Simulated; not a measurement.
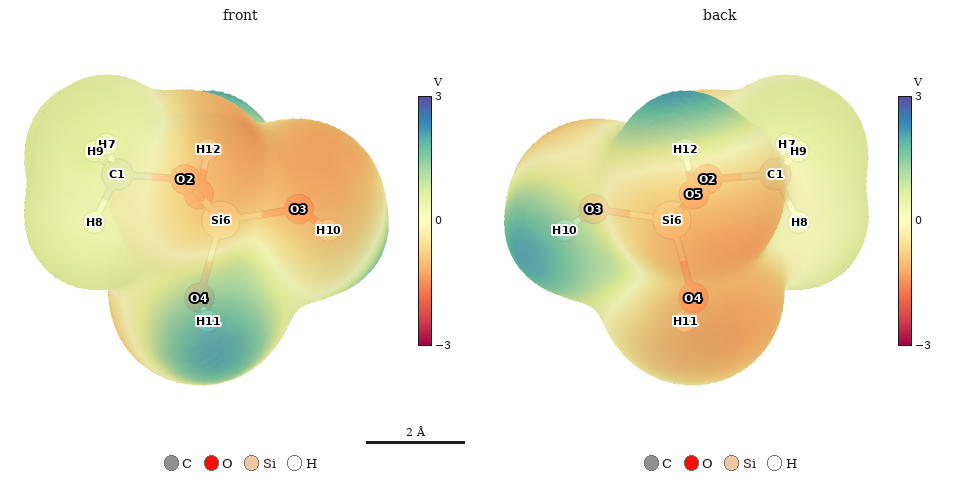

*CH6O4Si. The electrostatic potential painted on the density surface at 0.001 e/bohr³, seen from the front and from behind; the colour scale runs from red (negative) to blue (positive).*

Geometry: PBE0-D4/def2-SVP.

Level of theory: isolated molecule in a Gaussian basis; Kohn-Sham density functional theory, functional PBE0.

Input file:

```
basis:
  gaussian: {orbitals: def2-SVPD}
crystal:
  periodic: [false, false, false]
  atoms:
    - {symbol: C, position_ang: [-0.333664, -1.356220, 1.276630]}
    - {symbol: O, position_ang: [0.596867, -0.733427, 0.433385]}
    - {symbol: O, position_ang: [1.669316, 0.866877, -1.272504]}
    - {symbol: O, position_ang: [-0.982266, 0.196212, -1.604141]}
    - {symbol: O, position_ang: [-0.379879, 1.823610, 0.300304]}
    - {symbol: Si, position_ang: [0.228788, 0.541773, -0.539654]}
    - {symbol: H, position_ang: [0.168922, -2.171927, 1.817746]}
    - {symbol: H, position_ang: [-1.179412, -1.786255, 0.710634]}
    - {symbol: H, position_ang: [-0.751222, -0.653518, 2.019823]}
    - {symbol: H, position_ang: [1.649656, 1.591898, -1.903429]}
    - {symbol: H, position_ang: [-0.812922, -0.553139, -2.181799]}
    - {symbol: H, position_ang: [0.202919, 2.178817, 0.977102]}
magnetization: {spin_polarized: false, initial_magnetization: 0}
hamiltonian: {xc: {name: PBE0}}
output: {forces: true, orbitals: {seedname: orbitals}}
```

Run with:

```sh
dft run input.yaml --threads 2 --pin off --max-ram 5220MiB --events-out events.jsonl --progress --plain --runs-dir runs
```

Where is the surface potential most negative and most positive?

Answer. The most negative region (about −1.3 V, or −30 kcal/mol for a unit charge) lies over O2, O3, O4 and O5, the most positive (about +2.1 V, or +48 kcal/mol for a unit charge) over H10, H11 and H12.

What dipole moment does the calculation give?

Answer. Its dipole moment is 0.26 D.

The run behind this (12 atoms in its input) took 5.7 s of wall time on 2 threads of Arm Neoverse V2. The host was shared with other jobs. The program was a development build.
